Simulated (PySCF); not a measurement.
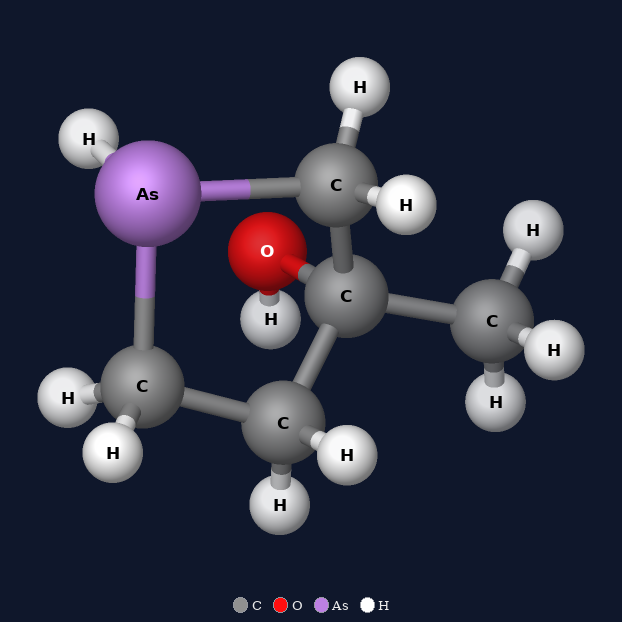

The geometry was computed by an optimisation with GFN2-xTB. No frequency run is at hand to confirm it as a minimum. Method: B3LYP/def2-SVPD, gas phase (PySCF 2.14.0). Excitations: vertical, linear response.

Computed properties:

The species is C5H11AsO (`C[C@@]1(O)CC[AsH]C1`).
- dipole moment: 2.53 D
- HOMO energy (Kohn–Sham orbital): −6.45 eV
- LUMO energy (Kohn–Sham orbital): −0.10 eV
- HOMO–LUMO gap: 6.35 eV
- mean static polarisability: 93.6 bohr³
- lowest vertical singlet excitation: 5.60 eV
- its oscillator strength: 0.014
- brightest of the 8 lowest singlets: 6.95 eV
- its oscillator strength: 0.10

The geometry is semi-empirical. Around As such bond lengths and angles can be off by a tenth of an ångström or more and by several degrees, and values that hang on the shape move with them.

Timing: the TDDFT B3LYP/def2-SVPD run behind this (18 atoms in its input) needed 1.9 min of wall time on one thread of Arm Neoverse N1, with a peak memory of 0.99 GiB. The host was shared with other jobs.
